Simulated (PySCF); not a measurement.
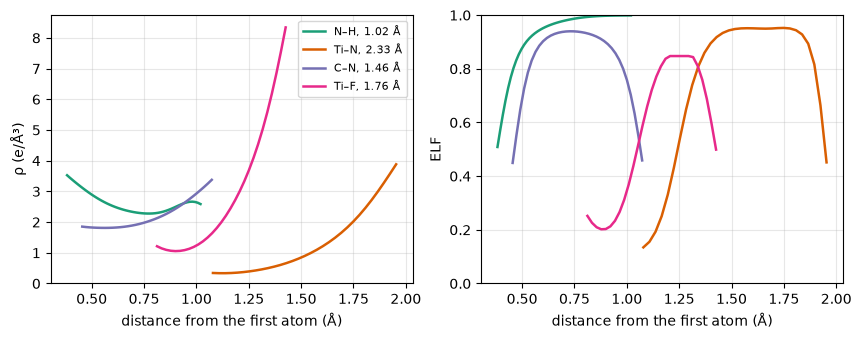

The picture shows: C4H14F4N2Ti (cis-Ti(NHMe2)2F4). Total electron density and electron localisation function along straight lines between neighbouring atoms. The curves leave out the atomic cores.

Geometry: PBE0-D3(BJ)/def2-SVP.

The calculation used CAM-B3LYP/def2-SVPD, SCF density, gas phase (PySCF).

```xyz
25

Ti   -1.0072    0.0933   -0.9488
N    -0.8122    0.0284    1.3810
C    -1.5432   -1.1237    1.9083
C    -1.2587    1.2801    1.9890
H     0.1765   -0.1024    1.5957
H    -1.1519   -2.0419    1.4554
H    -2.5976   -1.0277    1.6145
H    -1.4797   -1.1823    3.0092
H    -1.1901    1.2505    3.0909
H    -0.6699    2.1158    1.5939
H    -2.3062    1.4492    1.7026
F    -1.0129    0.1123   -2.7039
N     1.3248    0.1343   -0.9916
C     1.7598    0.7036   -2.2673
C     2.0164   -1.1042   -0.6666
H     1.5045    0.8361   -0.2742
H     1.2477    1.6620   -2.4186
H     1.4712    0.0297   -3.0844
H     2.8532    0.8592   -2.2939
H     3.1145   -0.9823   -0.6820
H     1.7085   -1.4655    0.3237
H     1.7301   -1.8775   -1.3911
F    -2.7253    0.1484   -0.5668
F    -0.5793    1.8267   -0.6727
F    -0.6828   -1.6585   -0.7316
```

What can be read from the curves?

Answer. N–H (1.02 Å): ρ at the midpoint is about 2.9 e/Å³; the ELF climbs to about 1 towards the hydrogen, as it does in any bond to H: an ordinary covalent bond to hydrogen.
Ti–N (2.33 Å): the density is about 0.34 e/Å³ at the midpoint; the ELF is about 0.25 at the midpoint.
C–N (1.46 Å): ρ is about 1.9 e/Å³ halfway; the ELF peaks at about 0.95 between the atoms: a covalent bond.
Ti–F (1.76 Å): the density is about 1.1 e/Å³ at the midpoint; the ELF peaks at about 0.85 in the valence shell of F, 0.5 Å from its nucleus, and drops to about 0.20 between the two atoms.

Time and hardware: the TDDFT CAM-B3LYP/def2-SVPD run behind this (25 atoms in its input) took 1.9 min of wall time on 2 threads of AMD EPYC 9R45, with a peak memory of 3.1 GiB. The host was shared, so the time is rough.
